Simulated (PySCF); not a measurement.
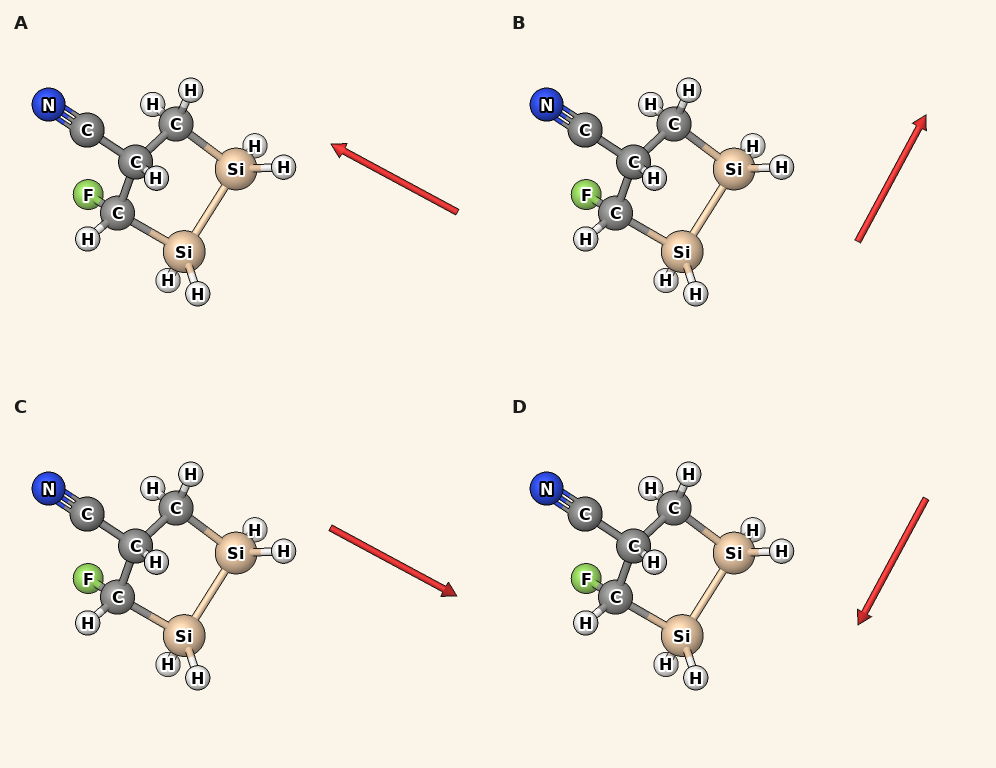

The same molecule four times, each with an arrow. The geometry was computed by an optimisation with GFN2-xTB. No frequency run is at hand to confirm it as a minimum. Level of theory: ωB97X-D/def2-SVPD, gas phase (PySCF 2.14.0).

> Which arrow points along the dipole moment, from the negative to the positive end?

C. The dipole moment is 4.90 D.

The geometry is semi-empirical. Around Si such bond lengths and angles can be off by a tenth of an ångström or more and by several degrees, and values that hang on the shape move with them.

Cost: the TDDFT wB97X-D/def2-SVPD run behind this (16 atoms in its input) took 71 s of wall time on one thread (processor not recorded).
